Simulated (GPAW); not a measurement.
**An Ir chain with two Zn atoms in line: relaxation, then transmission at several levels**

Aim: the conductance of an Ir chain with two Zn atoms in line after relaxation, and whether geometry, basis or functional moves it most.

Program: GPAW 26.7.0. Level of theory: GPAW LCAO, PAW setups; relaxation of the junction within the symmetry of its start, lead ends held, in the first sound run; inputs show where later runs differ. Results are calculated unless marked as measured.

### Step 1. The structure

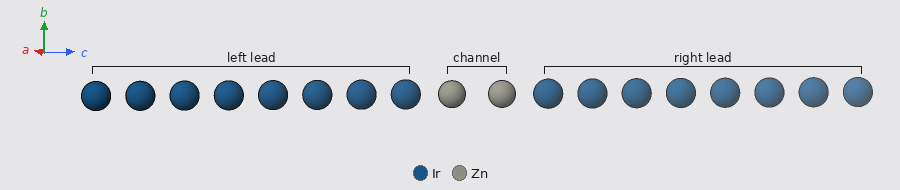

Start, viewed from the side, with the c axis across the page; iridium blue, zinc grey.

The cell holds 18 atoms: 16 Ir and 2 Zn. Its edges and angles: a = 9.000 Å, b = 9.000 Å, c = 41.901 Å, α = 90.0°, β = 90.0°, γ = 90.0°. Regions: left lead, 8 atoms (8 Ir); channel, 2 atoms (2 Zn); right lead, 8 atoms (8 Ir). Vacuum lies along a and b. The structure is stacked along c, and the current runs across the ab planes.

### Step 2. Relaxing the atoms

Transmission follows bond lengths closely, so the atoms between the held lead ends are relaxed first, within whatever symmetry the start has.

File run.py:

```python
import json
from ase import Atoms
from ase.constraints import FixAtoms
from ase.optimize import BFGS
from gpaw import GPAW, FermiDirac

device = Atoms(
    ['Ir', 'Ir', 'Ir', 'Ir', 'Ir', 'Ir', 'Ir', 'Ir', 'Zn', 'Zn', 'Ir', 'Ir', 'Ir', 'Ir', 'Ir', 'Ir', 'Ir', 'Ir'],
    positions=[
        [4.50000, 4.50000, 1.15000],
        [4.50000, 4.50000, 3.45000],
        [4.50000, 4.50000, 5.75000],
        [4.50000, 4.50000, 8.05000],
        [4.50000, 4.50000, 10.35000],
        [4.50000, 4.50000, 12.65000],
        [4.50000, 4.50000, 14.95000],
        [4.50000, 4.50000, 17.25000],
        [4.50000, 4.50000, 19.65050],
        [4.50000, 4.50000, 22.25050],
        [4.50000, 4.50000, 24.65100],
        [4.50000, 4.50000, 26.95100],
        [4.50000, 4.50000, 29.25100],
        [4.50000, 4.50000, 31.55100],
        [4.50000, 4.50000, 33.85100],
        [4.50000, 4.50000, 36.15100],
        [4.50000, 4.50000, 38.45100],
        [4.50000, 4.50000, 40.75100]],
    cell=[[9.0, 0.0, 0.0], [0.0, 9.0, 0.0], [0.0, 0.0, 41.901]],
    pbc=True)

device.set_constraint(FixAtoms([0, 1, 2, 3, 4, 5, 6, 11, 12, 13, 14, 15, 16, 17]))
device.calc = GPAW(mode='lcao', basis='dzp', xc='PBE', h=0.18,
                   kpts={'size': (1, 1, 2), 'gamma': True},
                   symmetry={'tolerance': 1e-3, 'extra_ids': [1, 1, 1, 1, 1, 1, 1, 0, 0, 0, 0, 1, 1, 1, 1, 1, 1, 1]},
                   occupations=FermiDirac(0.1), maxiter=250,
                   mixer=dict(beta=0.1, nmaxold=8, weight=100.0),
                   convergence=dict(density=0.0001), txt='relax.txt')
path = []
opt = BFGS(device, maxstep=0.15)
opt.attach(lambda: path.append((device.get_potential_energy(), device.positions.tolist(), device.get_forces().tolist())))
relaxed = bool(opt.run(fmax=0.05, steps=50))
json.dump(dict(relaxed=relaxed, path=path, positions=device.positions.tolist(), moments=device.get_magnetic_moments().tolist(),
               forces=device.get_forces(apply_constraint=False).tolist()), open('result.json', 'w'))
```

Launch:

```bash
> OMP_NUM_THREADS=1 OPENBLAS_NUM_THREADS=1 python run.py
```

Log:

```text
Step          Energy          fmax
BFGS:    0      -74.833830        1.156627
BFGS:    1      -74.873244        0.878832
BFGS:    2      -74.919525        0.383422
BFGS:    3      -74.924429        0.287222
BFGS:    4      -74.929477        0.100913
BFGS:    5      -74.930031        0.077221
BFGS:    6      -74.928280        0.215432
BFGS:    7      -74.930011        0.025167
```

Wall time 15 min (1 thread of Arm Neoverse V1, shared host); peak memory 2 GiB.

Relaxation path:

| step | energy less that of the first step (eV) | largest force (eV/Å) |
| --- | --- | --- |
| 1 | 0.0000 | 1.1566 |
| 2 | -0.0407 | 0.8788 |
| 3 | -0.0890 | 0.3834 |
| 4 | -0.0929 | 0.2872 |
| 5 | -0.0960 | 0.1009 |
| 6 | -0.0959 | 0.0772 |
| 7 | -0.0922 | 0.2154 |
| 8 | -0.0953 | 0.0252 |

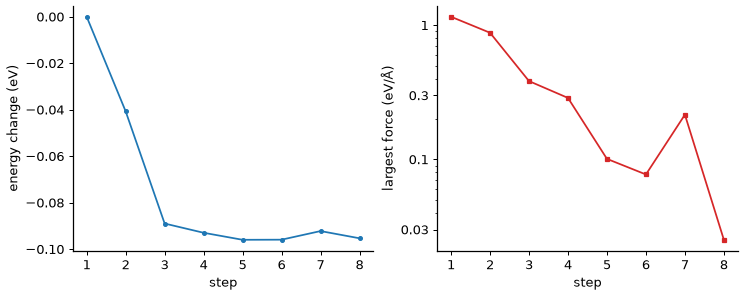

Energy and largest force along the relaxation.

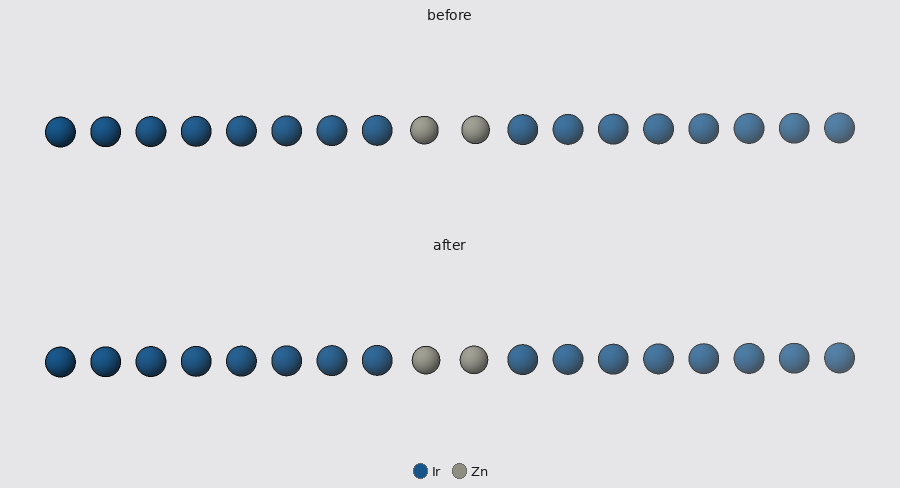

The structure before and after the relaxation, drawn at the same scale.

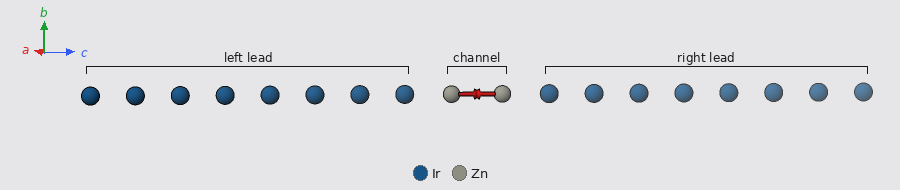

Displacements in the relaxation, exaggerated; the longest in the cell stands for 0.08 Å.

The atoms that moved most (Å):

| atom | dx | dy | dz | length |
| --- | --- | --- | --- | --- |
| Zn9 | 0.000 | 0.000 | 0.081 | 0.081 |
| Zn10 | 0.000 | 0.000 | -0.081 | 0.081 |

The relaxation lowered the energy of the cell by 0.0953 eV (energies extrapolated to zero smearing; the optimiser's log prints free energies). The largest force left on a free atom is 0.025 eV/Å.

### Step 3. Double-zeta polarised basis

The script solves lead and junction separately, takes H and S in the orbital basis, and joins semi-infinite leads through their self-energies; the dzp basis is the working standard.

This step: GPAW LCAO, PAW setups; Landauer transmission from Green's functions with principal layers (ASE), zero bias (GPAW 26.7.0).

File run.py:

```python
import json
import numpy as np
from ase import Atoms
from ase.transport.calculators import TransportCalculator
from gpaw import GPAW, FermiDirac
from gpaw.lcao.tools import get_lcao_hamiltonian
from scipy.linalg import eigh

# The junction with lead layers at both ends, along the third cell vector
device = Atoms(
    ['Ir', 'Ir', 'Ir', 'Ir', 'Ir', 'Ir', 'Ir', 'Ir', 'Zn', 'Zn', 'Ir', 'Ir', 'Ir', 'Ir', 'Ir', 'Ir', 'Ir', 'Ir'],
    positions=[
        [4.50000, 4.50000, 1.15000],
        [4.50000, 4.50000, 3.45000],
        [4.50000, 4.50000, 5.75000],
        [4.50000, 4.50000, 8.05000],
        [4.50000, 4.50000, 10.35000],
        [4.50000, 4.50000, 12.65000],
        [4.50000, 4.50000, 14.95000],
        [4.50000, 4.50000, 17.25141],
        [4.50000, 4.50000, 19.73166],
        [4.50000, 4.50000, 22.16934],
        [4.50000, 4.50000, 24.64959],
        [4.50000, 4.50000, 26.95100],
        [4.50000, 4.50000, 29.25100],
        [4.50000, 4.50000, 31.55100],
        [4.50000, 4.50000, 33.85100],
        [4.50000, 4.50000, 36.15100],
        [4.50000, 4.50000, 38.45100],
        [4.50000, 4.50000, 40.75100]],
    cell=[[9.0, 0.0, 0.0], [0.0, 9.0, 0.0], [0.0, 0.0, 41.901]],
    pbc=True)

# One principal layer of the lead: the first 5 atoms of the device
lead = Atoms(
    ['Ir', 'Ir', 'Ir', 'Ir', 'Ir'],
    positions=[
        [4.50000, 4.50000, 1.15000],
        [4.50000, 4.50000, 3.45000],
        [4.50000, 4.50000, 5.75000],
        [4.50000, 4.50000, 8.05000],
        [4.50000, 4.50000, 10.35000]],
    cell=[[9.0, 0.0, 0.0], [0.0, 9.0, 0.0], [0.0, 0.0, 11.5]],
    pbc=True)

settings = dict(mode='lcao', basis='dzp', xc='PBE', h=0.2,
                occupations=FermiDirac(0.1), maxiter=250,
                mixer=dict(beta=0.1, nmaxold=8, weight=100.0),
                convergence=dict(density=0.0001))
energies = np.arange(-2, 2 + 1e-9, 0.025)
eta = 0.0001
n1, n2 = 1, 1
# k and -k transmit alike, so half of the mesh across the current serves
mesh = [(i, j) for i in range(n1) for j in range(n2) if (i, j) <= (-i % n1, -j % n2)]
weights = np.array([1 if (i, j) == (-i % n1, -j % n2) else 2 for i, j in mesh]) / (n1 * n2)

# [... helper functions left out ...]
fermi_lead = ground_state(lead, (1, 1, 10), 'lead.txt')
fermi_device = ground_state(device, (1, 1, 2), 'device.txt')
# [... loop over the mesh left out, but for ...]
        # Shift the lead onto the potential of the device's first layer
        shift = ((H[:, 0, 0] - H0[:, 0, 0]) / S0[0, 0]).real.mean()
# [...]
kT = 8.617333e-5 * 300
bias = [0.1, 0.2, 0.5, 1.0, 1.5, 2.0]
# [... integrals and printing left out ...]
```

Log:

```text
basis functions: device 474, principal layer 135
Fermi level: lead -3.8817 eV, device -3.7364 eV; lead shifted by -0.0030 eV
largest coupling past the next layer 1.48e-06 eV, largest misfit of the first layer 0.199 eV
  E-E_F (eV)   T (one spin)  [channel counts left out]
    -2.000    1.0096e+00
    -1.975    1.0020e+00
    -1.950    1.0001e+00
    -1.925    9.9939e-01
    -1.900    9.9906e-01
    -1.875    9.9923e-01
    -1.850    9.9874e-01
    -1.825    9.9867e-01
    -1.800    9.9858e-01
    -1.775    9.9845e-01
    -1.750    9.9826e-01
    -1.725    9.9803e-01
    -1.700    9.9769e-01
    -1.675    9.9727e-01
    -1.650    9.9678e-01
    -1.625    9.9622e-01
[...]
1.825    1.0140e+00
     1.850    9.8913e-01
     1.875    9.5769e-01
     1.900    9.1785e-01
     1.925    8.6720e-01
     1.950    8.4753e-01
     1.975    8.4354e-01
     2.000    8.3951e-01
conductance at 300 K: 1.0231 G0 a cell; thermopower -0.196 uV/K
current from the zero-bias T(E) at 0.1 V: 7.9265 uA
current from the zero-bias T(E) at 0.2 V: 15.851 uA
current from the zero-bias T(E) at 0.5 V: 39.606 uA
current from the zero-bias T(E) at 1.0 V: 79.105 uA
current from the zero-bias T(E) at 1.5 V: 118.53 uA
current from the zero-bias T(E) at 2.0 V: 158.03 uA
```

It took 3.9 min on 1 thread; peak memory 1.5 GiB.

Numbers from this step:

```yaml
conductance: 1.023 G₀
largest_coupling_past_the_next_principal_layer: 1.48e-6 eV
largest_misfit_of_the_first_principal_layer: 0.1987 eV
shift_that_aligns_the_lead: -0.003032 eV
basis_functions_of_the_junction: 474
basis_functions_of_a_principal_layer: 135
transmission_at_the_fermi_level_one_spin: 1.023
```

One spin. Table of transmission, zone mean by energy, zero at the Fermi level:

| energy (eV) | transmission, zone mean |
| --- | --- |
| -2.000 | 1.01 |
| -1.800 | 0.999 |
| -1.600 | 0.996 |
| -1.400 | 0.991 |
| -1.200 | 0.991 |
| -1.000 | 0.995 |
| -0.800 | 1.000 |
| -0.600 | 1.00 |
| -0.400 | 1.01 |
| -0.200 | 1.02 |
| 0.000 | 1.02 |
| 0.200 | 1.03 |
| 0.400 | 1.03 |
| 0.600 | 1.03 |
| 0.800 | 1.04 |
| 1.000 | 1.05 |
| 1.200 | 1.07 |
| 1.400 | 1.09 |
| 1.550 | 1.09 |
| 1.600 | 1.09 |
| 1.800 | 1.03 |
| 2.000 | 0.840 |

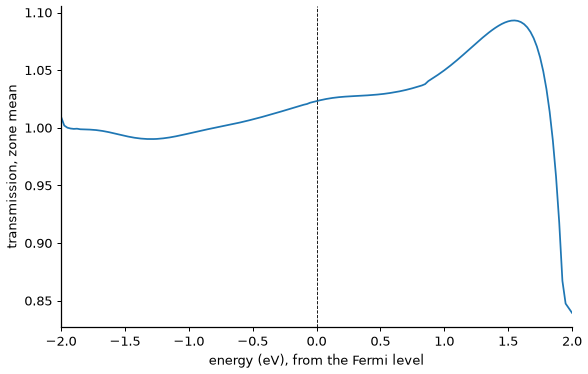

Transmission, zone mean, plotted against energy.

Not self-consistent under bias; the bias window is split evenly. Table of current through one cell, from the zero-bias transmission by bias:

| bias (V) | current through one cell, from the zero-bias transmission (μA) |
| --- | --- |
| 0.100 | 7.93 |
| 0.200 | 15.9 |
| 0.500 | 39.6 |
| 1.000 | 79.1 |
| 1.500 | 119 |
| 2.000 | 158 |

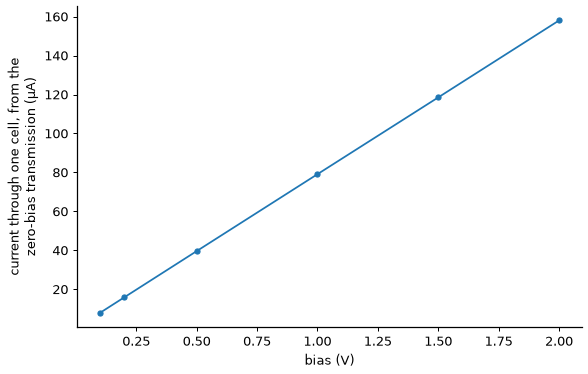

Current through one cell, from the zero-bias transmission, plotted against bias.

The transmission of the three most open eigenchannels by energy, zero at the Fermi level:

| energy (eV) | channel 1 | channel 2 | channel 3 |
| --- | --- | --- | --- |
| -2.0000 | 0.997 | 0.0123 | 3.9e-4 |
| -1.7500 | 0.997 | 5.5e-4 | 5.5e-4 |
| -1.5000 | 0.991 | 8.2e-4 | 8.2e-4 |
| -1.2500 | 0.988 | 0.00123 | 0.00123 |
| -1.0000 | 0.991 | 0.00183 | 0.00183 |
| -0.7500 | 0.995 | 0.00281 | 0.00281 |
| -0.5000 | 0.998 | 0.00466 | 0.00466 |
| -0.2500 | 0.999 | 0.00819 | 0.00819 |
| 0.0000 | 0.996 | 0.0134 | 0.0134 |
| 0.2500 | 0.990 | 0.0185 | 0.0185 |
| 0.5000 | 0.982 | 0.0233 | 0.0233 |
| 0.7500 | 0.972 | 0.0311 | 0.0311 |
| 1.0000 | 0.959 | 0.0456 | 0.0456 |
| 1.2500 | 0.939 | 0.0673 | 0.0673 |
| 1.5000 | 0.912 | 0.0904 | 0.0904 |
| 1.7500 | 0.878 | 0.0916 | 0.0916 |
| 2.0000 | 0.840 | 1.4e-7 | 4.3e-9 |

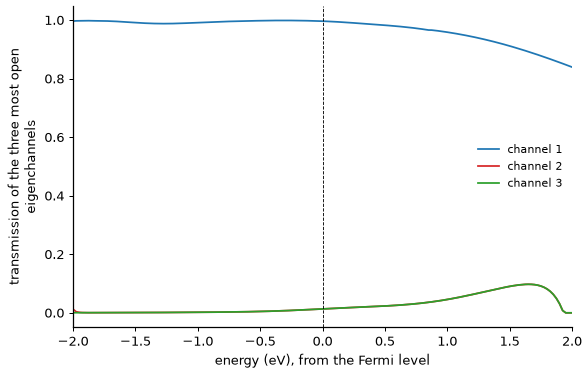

Transmission of the three most open eigenchannels against energy.

Couplings past the next layer reach 1.5e-6 eV, small enough to drop; the matrix elements of the cell's first layer differ from the bulk lead's by up to 0.20 eV. That layer keeps its own values in the calculation, and only beyond it is the lead taken as perfect. The Fermi levels of lead and junction count from different zeros of potential, one for each periodic cell; with both set to zero, the small remaining shift is what aligns them. Without spin-orbit coupling, which is large for these atoms, channel counts and T are those of the scalar-relativistic bands. By hand: G = 1.023 × 77.48 μS = 79.3 μS, a resistance of 12.6 kΩ; at 0.1 V a linear junction would pass 7.93 μA, and the integral over the bias window gives 7.93 μA.

### Step 4. Single-zeta polarised basis

The second zeta is dropped, the polarisation orbitals stay.

run.py: that of step 3 with these lines changed.

```diff
@@ -45,3 +45,3 @@
 
-settings = dict(mode='lcao', basis='dzp', xc='PBE', h=0.2,
+settings = dict(mode='lcao', basis='szp(dzp)', xc='PBE', h=0.2,
                 occupations=FermiDirac(0.1), maxiter=250,
```

Log:

```text
basis functions: device 264, principal layer 75
Fermi level: lead -3.5970 eV, device -3.4475 eV; lead shifted by -0.0188 eV
largest coupling past the next layer 1.48e-06 eV, largest misfit of the first layer 0.232 eV
  E-E_F (eV)   T (one spin)  [channel counts left out]
    -2.000    9.9671e-01
    -1.975    9.9251e-01
    -1.950    9.9253e-01
    -1.925    9.9259e-01
    -1.900    9.9258e-01
    -1.875    9.9245e-01
    -1.850    9.9210e-01
    -1.825    9.9176e-01
    -1.800    9.9124e-01
    -1.775    9.9065e-01
    -1.750    9.9001e-01
    -1.725    9.8937e-01
    -1.700    9.8874e-01
    -1.675    9.8815e-01
    -1.650    9.8761e-01
    -1.625    9.8713e-01
[...]
1.825    1.2923e+00
     1.850    1.2437e+00
     1.875    1.1742e+00
     1.900    1.0753e+00
     1.925    9.3338e-01
     1.950    8.2147e-01
     1.975    8.1676e-01
     2.000    8.1203e-01
conductance at 300 K: 1.0307 G0 a cell; thermopower -0.326 uV/K
current from the zero-bias T(E) at 0.1 V: 7.9855 uA
current from the zero-bias T(E) at 0.2 V: 15.971 uA
current from the zero-bias T(E) at 0.5 V: 39.925 uA
current from the zero-bias T(E) at 1.0 V: 79.875 uA
current from the zero-bias T(E) at 1.5 V: 120 uA
current from the zero-bias T(E) at 2.0 V: 160.68 uA
```

It took 2.3 min on 1 thread; peak memory 1.4 GiB.

Numbers from this step:

```
conductance                                 : 1.031 G₀
largest misfit of the first principal layer : 0.2324 eV
shift that aligns the lead                  : -0.01882 eV
basis functions of the junction             : 264
basis functions of a principal layer        : 75
transmission at the Fermi level (one spin)  : 1.031
```

One spin. Table of transmission, zone mean by energy, zero at the Fermi level:

| energy (eV) | transmission, zone mean |
| --- | --- |
| -2.0000 | 0.997 |
| -1.7500 | 0.990 |
| -1.5000 | 0.986 |
| -1.2500 | 0.988 |
| -1.0000 | 0.997 |
| -0.7500 | 1.00 |
| -0.5000 | 1.01 |
| -0.2500 | 1.02 |
| 0.0000 | 1.03 |
| 0.2500 | 1.04 |
| 0.5000 | 1.05 |
| 0.7500 | 1.08 |
| 1.0000 | 1.12 |
| 1.2500 | 1.19 |
| 1.5000 | 1.30 |
| 1.7000 | 1.37 |
| 1.7500 | 1.36 |
| 2.0000 | 0.812 |

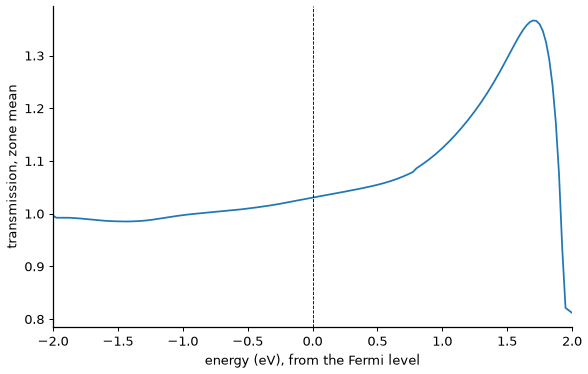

Transmission, zone mean against energy.

Not self-consistent under bias; the bias window is split evenly. Current through one cell, from the zero-bias transmission against bias:

| bias (V) | current through one cell, from the zero-bias transmission (μA) |
| --- | --- |
| 0.100 | 7.99 |
| 0.200 | 16.0 |
| 0.500 | 39.9 |
| 1.000 | 79.9 |
| 1.500 | 120 |
| 2.000 | 161 |

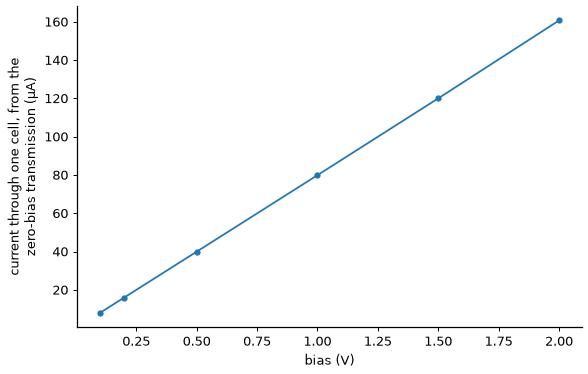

Current through one cell, from the zero-bias transmission, plotted against bias.

Transmission of the three most open eigenchannels against energy, zero at the Fermi level:

| energy (eV) | channel 1 | channel 2 | channel 3 |
| --- | --- | --- | --- |
| -2.000 | 0.996 | 3.8e-4 | 3.8e-4 |
| -1.800 | 0.990 | 5.0e-4 | 5.0e-4 |
| -1.600 | 0.985 | 6.9e-4 | 6.9e-4 |
| -1.400 | 0.983 | 9.9e-4 | 9.9e-4 |
| -1.200 | 0.987 | 0.00141 | 0.00141 |
| -1.000 | 0.993 | 0.00198 | 0.00198 |
| -0.800 | 0.997 | 0.00284 | 0.00284 |
| -0.600 | 0.998 | 0.00434 | 0.00434 |
| -0.400 | 0.999 | 0.00712 | 0.00712 |
| -0.200 | 0.997 | 0.0119 | 0.0119 |
| 0.000 | 0.994 | 0.0185 | 0.0185 |
| 0.200 | 0.990 | 0.0251 | 0.0251 |
| 0.400 | 0.986 | 0.0317 | 0.0317 |
| 0.600 | 0.980 | 0.0410 | 0.0410 |
| 0.800 | 0.972 | 0.0570 | 0.0570 |
| 1.000 | 0.959 | 0.0829 | 0.0829 |
| 1.200 | 0.939 | 0.120 | 0.120 |
| 1.400 | 0.914 | 0.168 | 0.168 |
| 1.600 | 0.883 | 0.228 | 0.228 |
| 1.800 | 0.849 | 0.238 | 0.238 |
| 2.000 | 0.812 | 6.8e-8 | 6.6e-8 |

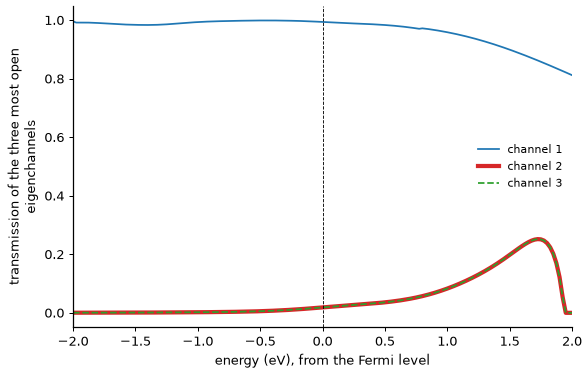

Transmission of the three most open eigenchannels, plotted against energy.

The conductance, 1.03 G₀, lies 0.7 % above that of the dzp run.

(Continued in part 2 of 2.)

[Logs are printed without paths, hosts, clocks, repeated set-up lines and the standing remarks that a program may print on its own settings, such as how far it seeks lower states.]

[Hosts, paths, dates, database ids (printed as entryN), source tags and the programs' standing remarks are cut or masked in the printed files.]
